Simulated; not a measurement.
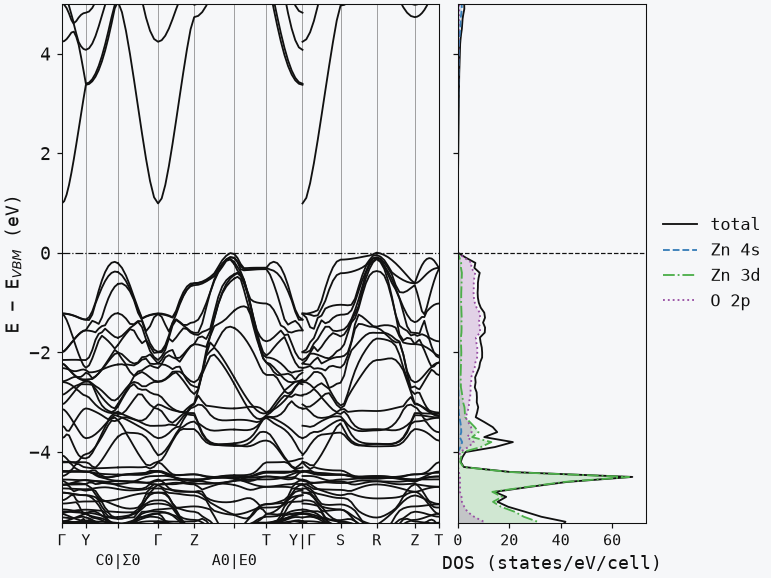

Band structure and density of states. Energies are counted from the top of the valence band. The partial curves are projected on Löwdin-orthogonalised atomic shells.

System: MgZn5O6, space group Cmmm, 12 atoms in the cell.

```xyz
12
Lattice="2.1595 -6.4792 0.0000 2.1595 6.4792 0.0000 0.0000 0.0000 4.3176" Properties=species:S:1:pos:R:3 pbc="T T T"
Mg    0.0000    0.0000    0.0000
Zn    2.1595   -2.1722    0.0000
Zn    2.1595    2.1722    0.0000
Zn    2.1595    4.3223    2.1588
Zn    2.1595    0.0000    2.1588
Zn    2.1595   -4.3223    2.1588
O     0.0000    0.0000    2.1588
O     2.1595    2.1692    2.1588
O     2.1595   -2.1692    2.1588
O     2.1595    0.0000    0.0000
O     2.1595   -4.3444    0.0000
O     2.1595    4.3444    0.0000
```

Computed with an electronic-structure code: DFT PBE, scalar-relativistic, plane waves, PAW, no spin polarisation, 8×8×6 k mesh, 420 eV cutoff, Gaussian smearing of 0.02 eV.

**Is there a gap? Give its size, its kind and where the band edges lie.**

The material is gapped. The gap along this path is 0.99 eV and indirect, from the valence-band top at R to the conduction-band bottom at Γ; the smallest direct gap is 2.21 eV, at Γ.

**Which states form the top of the valence band?**

By projected weight, the top eV of the valence band is O 2p (80 %) and Zn 3d (20 %).

**How many bands meet at the valence-band top?**

The top valence level at R is a single band, not degenerate (spin aside). The next level lies only 0.05 eV lower.

**What are the direct gaps at Y, Z and Γ?**

The direct gaps are 4.71 eV at Y, 5.35 eV at Z and 2.21 eV at Γ.

**Where is the tallest peak in the window, and which states make it?**

The tallest peak in the window is at −4.5 eV; by projected weight it is Zn 3d almost alone.

The structure is an invented one, so it need not be a known or stable phase.

Timing: the PBE single point behind this (12 atoms in its input) took 5.5 min on one thread of Intel Xeon at 2.5 GHz (Skylake/Cascade Lake), with a peak memory of 1.4 GiB. Launch command: `dft run input.yaml --threads 1 --pin off --max-ram 2560MiB --backend cpu --events-out ev --progress --plain --runs-dir out`. The host was shared, and the program was a development build.
